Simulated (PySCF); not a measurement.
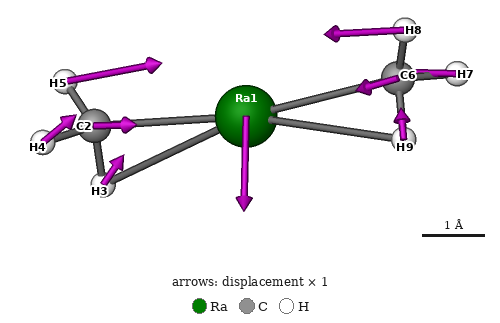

A relaxation of C₂H₆Ra. The starting structure is drawn; purple arrows show the displacements, at their true length. The two geometries are superimposed by the best rigid fit.

The picture is a ball-and-stick view, seen at a tilt.

The start is a saddle point found before, displaced along its imaginary mode.

Theory: PySCF, RKS PBE, Ra CRENBL with ECP78, C def2-SVP, H def2-SVP; non-relativistic Hamiltonian with scalar-relativistic core potentials; density fitting. 

What did the optimiser do to the structure, and how much energy did it gain?

Answer. After 23 geometry steps the energy has fallen by 0.768 eV. Largest force component: 0.73 eV/Å at the start, 0.016 eV/Å at the end. H5 moves most after the best rigid fit: 1.89 Å. Largest moves by element: H 1.89 Å, Ra 1.64 Å, C 0.84 Å. Some distances before and after: Ra1–C2 2.940 → 2.751 Å, Ra1–H9 3.289 → 3.376 Å, C6–H9 1.154 → 1.117 Å, C2–H3 1.140 → 1.117 Å. Bond angles that change, for instance: C2–Ra1–C6 170.6° → 99.2°, Ra1–C2–H5 131.8° → 111.0°, Ra1–C6–H9 97.1° → 114.9°.

The PySCF run behind this (9 atoms in its input) took 78 s on 2 threads of Arm Neoverse V1. The host was shared, so the time is rough.
